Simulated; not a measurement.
## λ, α²F and ρ(T) of AlZn in the L11 ordering

Question: is the lattice of AlZn in the L11 ordering stable, and if so, what are its coupling constant and resistivity?

Method: DFT LDA, scalar-relativistic, plane waves, PAW.

The structure was built from a prototype and need not be the compound's stable phase.

**1. The starting structure**

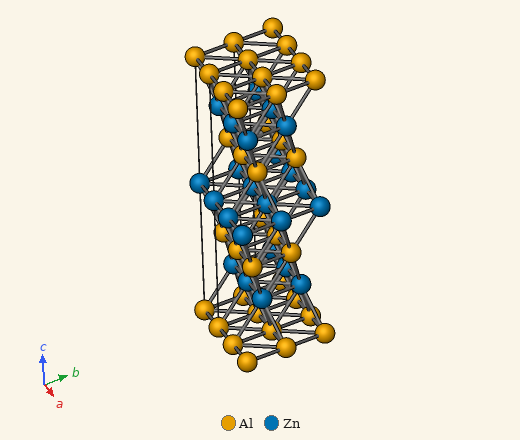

Start, viewed slightly off an axis; aluminium orange, zinc blue. 3×2×1 cells are drawn. This picture shows the conventional cell, with its axes. Some periodic images of atoms are drawn too.

Coordinates:

```cif
data_structure
_symmetry_space_group_name_H-M 'P 1'
_symmetry_Int_Tables_number 1
_cell_length_a 4.8853
_cell_length_b 4.8853
_cell_length_c 4.8853
_cell_angle_alpha 33.557
_cell_angle_beta 33.557
_cell_angle_gamma 33.557
_cell_volume 31.73
loop_
_atom_site_label
_atom_site_type_symbol
_atom_site_fract_x
_atom_site_fract_y
_atom_site_fract_z
_atom_site_occupancy
Al1 Al 0.00000 0.00000 0.00000 1
Zn2 Zn 0.50000 0.50000 0.50000 1
```

**2. Relaxation**

Lattice constant and positions set the bands and the force constants, so the cell is relaxed first.

The input, input.yaml:

```yaml
crystal:
  lattice:
    - [3.98887, 1.99443, 1.99443]
    - [1.99443, 3.98887, 1.99443]
    - [1.99443, 1.99443, 3.98887]
  atoms:
    - { symbol: Al, position: [0.0, 0.0, 0.0] }
    - { symbol: Zn, position: [0.5, 0.5, 0.5] }
kpoints:
  mp_grid: { grid: [12, 12, 12] }
hamiltonian:
  xc: lda
scf:
  occupations: { method: gaussian, width: 0.1 }
output:
  forces: true
  stress: true
  eigenvalues: true
relax:
  adjacent_minimum: "off"
  f_tol: 0.005
  max_steps: 80
  cell: { stress_tol: 0.05 }
```

Started as:

```bash
$ dft run input.yaml --threads 4 --pin off --max-ram 8192MiB --backend cpu --events-out ev --progress --plain --runs-dir out
```

Numbers of over 12 decimals in the logs are rounded to 6 here.

The log of the run:

```text
basis.fft_grid_basis auto: the FFT boxes are laid along the combinations [[1, 0, -1], [0, 1, -1], [0, 0, 1]] of the cell's own vectors, 2.821, 2.821 and 4.885 Å long. The dense box has 20×20×36 points. Along the cell's own vectors, as sized, it would have 36×36×36, 3.24 times as many. Of the 12 symmetry operations that the crystal satisfies within crystal.symmetry.tolerance (time reversal apart; of a slab, those that [...]
Engine: dft, aarch64-unknown-linux-gnu
Pseudopotentials: kind: paw
Pseudopotential: Al, paw, valence charge 3, recommended cutoff 420 eV (normal), Al.paw
Pseudopotential: Zn, paw, valence charge 12, recommended cutoff 420 eV (normal), Zn.paw
Functional definition: SPW92
  exchange = slater_x
  correlation = pw_c
Crystal: 2 atoms, lattice volume = 31.734 Å³
Basis set: ecut = 420 eV, 633 PW (Γ), FFT grids on a1−a3, a2−a3, a3
Bands: 12, of which v1, the nominal top of the filled ones, is band 8 counted from 1 (7 counted from 0)
Symmetry: 12 space group operations
Space group: R-3m (ITA 166), of the structure as read, at distance tolerance 3.2e-5 Å
k-points: 189 of 1728
Non-local potential: Al, projectors of the file, l = 0: 2, l = 1: 2, l = 2: 1
Non-local potential: Zn, projectors of the file, l = 0: 2, l = 1: 2, l = 2: 3, l = 3: 1
PAW form: soft (Blöchl's): semilocal exchange-correlation on the pseudo side does not see the compensation charge
PAW frozen core: Al, regenerated for the run's functional, and the local potential with it (the file was generated under x = pbe(κ = 0.804, μ = 0.219515), c = pbe(β = 0.066725))
PAW frozen core: Zn, regenerated for the run's functional, and the local potential with it (the file was generated under x = pbe(κ = 0.804, μ = 0.219515), c = pbe(β = 0.066725))
PAW one-centre angular grid: Al, 110 points (default); XC on 64 Gauss nodes
PAW one-centre angular grid: Zn, 590 points (default); XC on 64 Gauss nodes
Initial density: superposition of atomic densities (neutral atoms: chi_scale 0, normalization atom), corrected by the library's trained network
Initial wavefunctions: pseudopotential atomic-orbital guess
Functional: x = slater, c = lda
SCF iter   1: F=—  HF=-3759.044951 eV  |F-HF|=—  |Δ(HF+E_count)|=         —  Δρ=4.24e-3  dr2=1.12e-2  ethr=1.77e-3  ⟨swp⟩=5.0  Hψ=13269  notcnv=0
preconditioner: auto → none  [metal: Δε(μ)=0.017 eV  Ē_g=12.028 eV  σ=0.100 eV  W_gap=0.09  n_scr=2 (ndim 8)  ℏωp=25.5 eV  f_vac=0.000  D(μ)=1.07/eV (n_scr^D=2)  sad-step TF]
SCF iter   2: F=—  HF=-3759.042660 eV  |F-HF|=—  |Δ(HF+E_count)|=   2.29e-3  Δρ=2.94e-3  dr2=4.69e-3  ethr=7.47e-5  ⟨swp⟩=1.0  Hψ=3780  notcnv=0
SCF iter   3: F=—  HF=-3759.041978 eV  |F-HF|=—  |Δ(HF+E_count)|=   6.81e-4  Δρ=2.63e-3  dr2=1.46e-3  ethr=3.13e-5  ⟨swp⟩=2.0  Hψ=3422  notcnv=0
SCF iter   4: F=—  HF=-3759.041363 eV  |F-HF|=—  |Δ(HF+E_count)|=   6.16e-4  Δρ=5.94e-4  dr2=5.81e-5  ethr=9.76e-6  ⟨swp⟩=2.0  Hψ=3176  notcnv=0
SCF iter   5: F=—  HF=-3759.041341 eV  |F-HF|=—  |Δ(HF+E_count)|=   2.21e-5  Δρ=2.08e-4  dr2=7.45e-6  ethr=3.87e-7  ⟨swp⟩=2.0  Hψ=3431  notcnv=0
SCF iter   6: F=—  HF=-3759.041341 eV  |F-HF|=—  |Δ(HF+E_count)|=   2.83e-7  Δρ=1.62e-4  dr2=4.49e-6  ethr=4.96e-8  ⟨swp⟩=1.0  Hψ=2199  notcnv=0
SCF iter   7: F=-3759.041340 eV  HF=-3759.041340 eV  |F-HF|=9.17e-8  |Δ(HF+E_count)|=   1.42e-6  Δρ=2.03e-5  dr2=7.51e-8  ethr=6.67e-10  ⟨swp⟩=4.8  Hψ=10183  notcnv=0
SCF 1 converged in 7 iterations: F = -3759.041340 eV  dr2 = 7.51e-8
  greatest PAW one-centre occupation: 0.981 electrons in one spin orbital (limit 2), on the Zn atom at site 1 (counted from 0), in its partial waves of l = 2
relax step   1: F+E_penalty+E_count = -3759.04133958 eV  Δ(F+E_penalty+E_count) = +0.000e0 eV  max|allowed force component| = 8.415e-30 eV/Å  Δτ_max = 0.0000 Å  P = -5.547 GPa  Ω = 31.734 Å³  (7 SCF iters, dr2 threshold 1.00e-7 eV, accepted)
Crystal: 2 atoms, lattice volume = 29.511 Å³
Basis set: ecut = 420 eV, 555 PW (Γ), FFT grids on a1−a3, a2−a3, a3
Initial density: handed on by an earlier stage of this run
Initial wavefunctions: those handed on with the density
iter 1 solved again at ethr=1.91e-4 eV; its pass at ethr=3.10e-3 eV (dr2=2.87e-2 eV) is discarded
SCF iter   1: F=—  HF=-3759.093205 eV  |F-HF|=—  |Δ(HF+E_count)|=         —  Δρ=8.94e-3  dr2=2.89e-2  ethr=1.91e-4  ⟨swp⟩=1.0  Hψ=18294  notcnv=0
preconditioner: auto → none  [metal: Δε(μ)=0.019 eV  Ē_g=12.286 eV  σ=0.100 eV  W_gap=0.11  n_scr=2 (ndim 8)  ℏωp=26.5 eV  f_vac=0.000  D(μ)=1.04/eV (n_scr^D=2)]
SCF iter   2: F=—  HF=-3759.090116 eV  |F-HF|=—  |Δ(HF+E_count)|=   3.09e-3  Δρ=6.24e-3  dr2=1.41e-2  ethr=1.91e-4  ⟨swp⟩=2.0  Hψ=4466  notcnv=0
SCF iter   3: F=—  HF=-3759.084623 eV  |F-HF|=—  |Δ(HF+E_count)|=   5.49e-3  Δρ=1.22e-3  dr2=3.69e-4  ethr=9.43e-5  ⟨swp⟩=2.1  Hψ=5454  notcnv=0  defer=51
SCF iter   4: F=—  HF=-3759.084381 eV  |F-HF|=—  |Δ(HF+E_count)|=   2.42e-4  Δρ=3.02e-4  dr2=2.37e-5  ethr=2.46e-6  ⟨swp⟩=2.8  Hψ=3330  notcnv=0  defer=51
SCF iter   5: F=—  HF=-3759.084367 eV  |F-HF|=—  |Δ(HF+E_count)|=   1.37e-5  Δρ=8.60e-5  dr2=1.14e-6  ethr=1.58e-7  ⟨swp⟩=2.0  Hψ=3482  notcnv=0  defer=51
SCF iter   6: F=-3759.084367 eV  HF=-3759.084367 eV  |F-HF|=9.63e-8  |Δ(HF+E_count)|=   2.34e-7  Δρ=2.52e-5  dr2=1.38e-7  ethr=1.33e-9  ⟨swp⟩=6.0  Hψ=11517  notcnv=0
SCF 2 converged in 6 iterations: F = -3759.084367 eV  dr2 = 1.38e-7
  greatest PAW one-centre occupation: 0.980 electrons in one spin orbital (limit 2), on the Zn atom at site 1 (counted from 0), in its partial waves of l = 2
relax step   2: F+E_penalty+E_count = -3759.08436722 eV  Δ(F+E_penalty+E_count) = -4.303e-2 eV  max|allowed force component| = 7.468e-29 eV/Å  Δτ_max = 0.0000 Å  P = -0.054 GPa  Ω = 29.511 Å³  energy of the carried Pulay correction = +1.036e-3 eV  (6 SCF iters, dr2 threshold 2.00e-7 eV, accepted)
Crystal: 2 atoms, lattice volume = 29.483 Å³
iter 1 solved again at ethr=1.45e-7 eV; its pass at ethr=3.10e-3 eV (dr2=2.18e-5 eV) is discarded
SCF iter   1: F=—  HF=-3759.084710 eV  |F-HF|=—  |Δ(HF+E_count)|=         —  Δρ=2.29e-4  dr2=2.14e-5  ethr=1.45e-7  ⟨swp⟩=2.0  Hψ=17158  notcnv=0
preconditioner: auto → none  [metal: Δε(μ)=0.004 eV  Ē_g=12.464 eV  σ=0.100 eV  W_gap=0.02  n_scr=2 (ndim 8)  ℏωp=26.5 eV  f_vac=0.000  D(μ)=0.97/eV (n_scr^D=2)]
SCF iter   2: F=—  HF=-3759.084705 eV  |F-HF|=—  |Δ(HF+E_count)|=   4.77e-6  Δρ=1.20e-4  dr2=5.33e-6  ethr=1.43e-7  ⟨swp⟩=1.8  Hψ=2511  notcnv=0
SCF iter   3: F=—  HF=-3759.084705 eV  |F-HF|=—  |Δ(HF+E_count)|=   8.97e-7  Δρ=7.51e-5  dr2=1.77e-6  ethr=3.55e-8  ⟨swp⟩=2.0  Hψ=3581  notcnv=0
SCF iter   4: F=-3759.084704 eV  HF=-3759.084704 eV  |F-HF|=7.42e-8  |Δ(HF+E_count)|=   5.83e-7  Δρ=2.21e-5  dr2=7.45e-8  ethr=1.33e-9  ⟨swp⟩=3.1  Hψ=9256  notcnv=0
SCF 3 converged in 4 iterations: F = -3759.084704 eV  dr2 = 7.45e-8
relax step   3: F+E_penalty+E_count = -3759.08470386 eV  Δ(F+E_penalty+E_count) = -3.366e-4 eV  max|allowed force component| = 1.181e-28 eV/Å  Δτ_max = 0.0000 Å  P = +0.049 GPa  Ω = 29.483 Å³  energy of the carried Pulay correction = +1.051e-3 eV  (4 SCF iters, dr2 threshold 2.00e-7 eV, accepted)
[...]
relax step   4: F+E_penalty+E_count = -3759.08514528 eV  Δ(F+E_penalty+E_count) = -4.414e-4 eV  max|allowed force component| = 5.680e-29 eV/Å  Δτ_max = 0.0000 Å  P = +0.051 GPa  Ω = 29.490 Å³  energy of the carried Pulay correction = +1.051e-3 eV  (4 SCF iters, dr2 threshold 2.00e-7 eV, accepted)
[...]
relax step   5: F+E_penalty+E_count = -3759.08292132 eV  Δ(F+E_penalty+E_count) = +2.224e-3 eV  max|allowed force component| = 3.364e-28 eV/Å  Δτ_max = 0.0000 Å  P = +0.179 GPa  Ω = 29.548 Å³  energy of the carried Pulay correction = +1.040e-3 eV  (5 SCF iters, dr2 threshold 2.00e-7 eV, rejected (line search))
[...]
relax step   6: F+E_penalty+E_count = -3759.08537838 eV  Δ(F+E_penalty+E_count) = -2.331e-4 eV  max|allowed force component| = 2.682e-28 eV/Å  Δτ_max = 0.0000 Å  P = -0.046 GPa  Ω = 29.544 Å³  energy of the carried Pulay correction = +1.030e-3 eV  (7 SCF iters, accepted)
[...]
relax step   7: F+E_penalty+E_count = -3759.08541252 eV  Δ(F+E_penalty+E_count) = -3.415e-5 eV  max|allowed force component| = 3.471e-29 eV/Å  Δτ_max = 0.0000 Å  P = +0.001 GPa  Ω = 29.523 Å³  energy of the carried Pulay correction = +1.039e-3 eV  (4 SCF iters, dr2 threshold 6.54e-8 eV, accepted)
Initial wavefunctions: pseudopotential atomic-orbital guess (no wavefunctions were taken with the density)
iter 1 solved again at ethr=6.15e-7 eV; its pass at ethr=3.10e-3 eV (dr2=9.22e-5 eV) is discarded
SCF iter   1: F=—  HF=-3759.084710 eV  |F-HF|=—  |Δ(HF+E_count)|=         —  Δρ=7.08e-5  dr2=3.10e-7  ethr=6.15e-7  ⟨swp⟩=2.2  Hψ=18616  notcnv=0
preconditioner: auto → none  [metal: Δε(μ)=0.028 eV  Ē_g=12.467 eV  σ=0.100 eV  W_gap=0.16  n_scr=2 (ndim 8)  ℏωp=26.5 eV  f_vac=0.000  D(μ)=0.76/eV (n_scr^D=2)]
SCF iter   2: F=—  HF=-3759.084710 eV  |F-HF|=—  |Δ(HF+E_count)|=   4.66e-7  Δρ=5.83e-5  dr2=4.08e-7  ethr=2.07e-9  ⟨swp⟩=2.0  Hψ=3624  notcnv=0
SCF iter   3: F=—  HF=-3759.084710 eV  |F-HF|=—  |Δ(HF+E_count)|=   1.75e-7  Δρ=3.32e-5  dr2=2.95e-7  ethr=2.07e-9  ⟨swp⟩=2.0  Hψ=3631  notcnv=0
SCF iter   4: F=—  HF=-3759.084710 eV  |F-HF|=—  |Δ(HF+E_count)|=   1.33e-7  Δρ=3.47e-6  dr2=3.03e-9  ethr=1.96e-9  ⟨swp⟩=2.0  Hψ=3577  notcnv=0
SCF iter   5: F=—  HF=-3759.084710 eV  |F-HF|=—  |Δ(HF+E_count)|=  3.68e-11  Δρ=1.75e-6  dr2=1.67e-10  ethr=2.02e-11  ⟨swp⟩=1.8  Hψ=2514  notcnv=0
SCF iter   6: F=-3759.084710 eV  HF=-3759.084710 eV  |F-HF|=2.27e-12  |Δ(HF+E_count)|=  3.08e-10  Δρ=1.17e-7  dr2=2.38e-12  ethr=1.00e-12  ⟨swp⟩=3.9  Hψ=9893  notcnv=0
SCF 8 converged in 6 iterations: F = -3759.084710 eV  dr2 = 2.38e-12
relax step   8: F+E_penalty+E_count = -3759.08471032 eV  Δ(F+E_penalty+E_count) = +7.022e-4 eV  max|allowed force component| = 1.893e-29 eV/Å  Δτ_max = 0.0000 Å  P = -0.046 GPa  Ω = 29.523 Å³  stress off target by 4.65e-2 GPa  SCF on the basis re-selected at this cell (its energy is not comparable with the rows above)  (6 SCF iters)
basis re-selected at this cell: Δ(F+E_penalty+E_count) = +7.022e-4 eV, ΔP = -0.047 GPa vs the last step (what re-selecting the basis moved, of the pressure what is left beyond the Pulay correction that the steps carried, after the strain that the cell walked since its last selection, with what the two solves' SCF thresholds leave and, on support functions, any second-order correction that the steps lacked; it is no m [...]
SCF converged after 6 iterations
Free energy (F): -3759.084710 eV
Harris-Foulkes:  -3759.084710 eV  (|F-HF|=2.27e-12)
Internal energy: -3759.080912 eV  (E = F + TS)
E sigma→0 (E₀):  -3759.082811 eV
Entropy (-TS):   -0.003799 eV (-1.899 meV/atom)
Fermi energy:    10.244821 eV
--- Per-component energies (eV) ---
  E_band       = 51.169506
  E_kinetic    = 156.103635
  E_local      = -1929.536176  (includes V_loc(G=0)·N_el)
  E_nonlocal   = 623.503544
  E_hartree    = 840.619438
  E_xc         = -176.525118
  E_vxc        = -84.869277  (∫ρ·V_xc dr)
  E_paw        = -2195.521530  (= ΣΔE_a)
  E_vpaw       = -395.270669  (= ΣTr[D̂ρ^β])
  E_aug_tail   = -0.000351  (compensation charges beyond the density's cutoff)
  E_ewald      = -1079.337211
  E_core_change = 1.612858  (= ΣΔE_core)
  E_smearing   = -0.003799  (= −TS)
  E_closure    = -0.000000  (closes the sum)
  Σ components = -3759.084710   (vs F -3759.084710, Δ=0.00e0)
--- Forces (eV/Å), atoms counted from 1 ---
  atom   1  Al    -0.00000000    -0.00000000     0.00000000
  atom   2  Zn    -0.00000000    -0.00000000     0.00000000
  max |Σ_I F_I| component: 6.31e-29 eV/Å
--- Stress (GPa, compression-positive) ---
       -0.046313       0.000143       0.000143
        0.000143      -0.046313       0.000143
        0.000143       0.000143      -0.046313
  P = ⅓ Tr σ = -0.0463 GPa (-0.463 kbar)
--- Band table (eV; the first three rows and the last of 189) ---
  k-point 0: bands = [... 4 lower, 2.6618, 2.6618, 5.8561, 6.8119, 23.4602, 23.4602, 23.7829, 23.7829]
  k-point 1: bands = [... 4 lower, 2.5847, 2.6535, 5.9516, 7.1066, 20.6739, 22.0723, 23.3146, 24.2348]
  k-point 2: bands = [... 4 lower, 2.4479, 2.6312, 6.2625, 7.9249, 17.3289, 20.8220, 20.8429, 22.2916]
  k-point 188: bands = [... 4 lower, 2.2910, 2.6649, 2.6649, 14.3601, 15.6980, 22.7400, 22.7400, 24.1002]
--- Relaxed structure (7 steps of the walk, 6 accepted, 1 SCFs on fresh bases) ---
  F+E_penalty+E_count = -3759.08471032 eV   max|allowed force component| = 1.893e-29 eV/Å   (the final SCF, on the basis selected at the relaxed cell)
  cell:  # Å, volume = 29.5230 Å³
    - [3.919449, 1.985000, 1.985000]
    - [1.985000, 3.919449, 1.985000]
    - [1.985000, 1.985000, 3.919449]
  atoms:
    - { symbol: Al, position: [0, 0, 0] }
    - { symbol: Zn, position: [0.5, 0.5, 0.5] }
```

Run time: 11 s. Hardware: 4 threads of Arm Neoverse V1, shared host; peak memory 0.38 GiB.

Relaxation path:

```tsv
step	energy less that of the first step (eV)	largest force component (eV/Å)	pressure (GPa)	volume (Å³)
1	0.0000	0.0000	-5.55	31.73
2	-0.0430	0.0000	-0.05	29.51
3	-0.0434	0.0000	0.05	29.48
4	-0.0438	0.0000	0.05	29.49
5	-0.0416	0.0000	0.18	29.55
6	-0.0440	0.0000	-0.05	29.54
7	-0.0441	0.0000	0.00	29.52
8*	-0.0434	0.0000	-0.05	29.52
```

Relaxation steps marked * repeat the geometry before them on a plane-wave basis chosen anew for their cell, so energy and pressure can jump there. Relaxation step 5 was tried and not accepted.

Forces are held to the 12 operations that the run works with; a distortion that breaks them can't arise in this run.

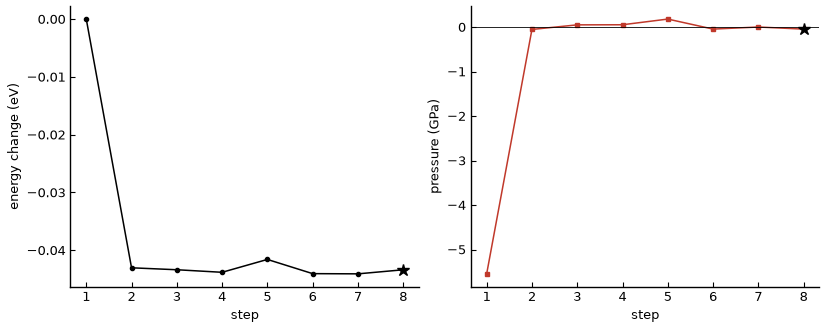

Energy and pressure along the relaxation. Stars mark steps on a basis chosen anew.

```tsv
conventional cell, symmetrised	before	after	change
a (Å)	2.821	2.736	-3.0 %
b (Å)	2.821	2.736	-3.0 %
c (Å)	13.818	13.665	-1.1 %
volume (Å³/atom)	15.87	14.76	-7.0 %
```

Final coordinates:

```xyz
2
Lattice="3.9194 1.9850 1.9850 1.9850 3.9194 1.9850 1.9850 1.9850 3.9194" Properties=species:S:1:pos:R:3 pbc="T T T"
Al    0.0000    0.0000    0.0000
Zn    3.9447    3.9447    3.9447
```

This step gave:

| Property | Result |
| --- | --- |
| pressure | -0.04631 GPa |
| volume per atom | 14.76 Å³ |
| metallic on mesh | yes |
| gap on the k-mesh | 0 eV |

The largest force is now zero by symmetry and the largest stress component 0.046 GPa.

**3. Tight relaxation**

No force is left; the cell is relaxed once more with another smearing and tight thresholds.

input.yaml, the sections that differ from step 2:

```yaml
crystal:
  lattice:
    - [3.9194490643, 1.9850002526, 1.9850002526]
    - [1.9850002526, 3.9194490643, 1.9850002526]
    - [1.9850002526, 1.9850002526, 3.9194490643]
  atoms:
    - { symbol: Al, position: [0.0, 0.0, 0.0] }
    - { symbol: Zn, position: [0.5, 0.5, 0.5] }
scf:
  occupations: { method: methfessel_paxton, width: 0.2 }
relax:
  adjacent_minimum: "off"
  f_tol: 0.001
  max_steps: 60
  cell: { stress_tol: 0.01 }
# kpoints, hamiltonian, output: as in step 2
```

The log of the run:

```text
[the first part of the log is left out]
  E_xc         = -176.535470
  E_vxc        = -84.882061  (∫ρ·V_xc dr)
  E_paw        = -2195.510659  (= ΣΔE_a)
  E_vpaw       = -395.251520  (= ΣTr[D̂ρ^β])
  E_aug_tail   = -0.000352  (compensation charges beyond the density's cutoff)
  E_ewald      = -1079.735272
  E_core_change = 1.612858  (= ΣΔE_core)
  E_smearing   = -0.000516  (= −TS)
  E_closure    = -0.000000  (closes the sum)
  Σ components = -3759.082882   (vs F -3759.082882, Δ=0.00e0)
[...]
--- Stress (GPa, compression-positive) ---
       -0.001538      -0.000097      -0.000097
       -0.000097      -0.001538      -0.000097
       -0.000097      -0.000097      -0.001538
  P = ⅓ Tr σ = -0.0015 GPa (-0.015 kbar)
--- Band table (eV; the first three rows and the last of 189) ---
[...]
--- Relaxed structure (4 steps of the walk, 4 accepted, 1 SCFs on fresh bases) ---
[...]
cell:  # Å, volume = 29.5072 Å³
    - [3.917766, 1.983183, 1.983183]
    - [1.983183, 3.917766, 1.983183]
    - [1.983183, 1.983183, 3.917766]
  atoms:
    - { symbol: Al, position: [0, 0, 0] }
    - { symbol: Zn, position: [0.500000, 0.500000, 0.500000] }
```

Run time: 6.2 s. Hardware: 4 threads; peak memory 0.38 GiB.

Little changed from the start: no atom moved by 0.005 Å and no cell edge by 0.1 %.

Numbers from this step:

* pressure: -0.001538 GPa
* volume per atom: 14.75 Å³

The largest force is now zero by symmetry and the largest stress component 0.0015 GPa, small enough for phonons.

(Continued in part 2 of 4.)

[Logs are printed without paths, hosts, clocks, repeated set-up lines and the standing remarks that a program may print on its own settings, such as how far it seeks lower states.]

[Hosts, paths, dates, database ids (printed as entryN), source tags and the programs' standing remarks are cut or masked in the printed files.]
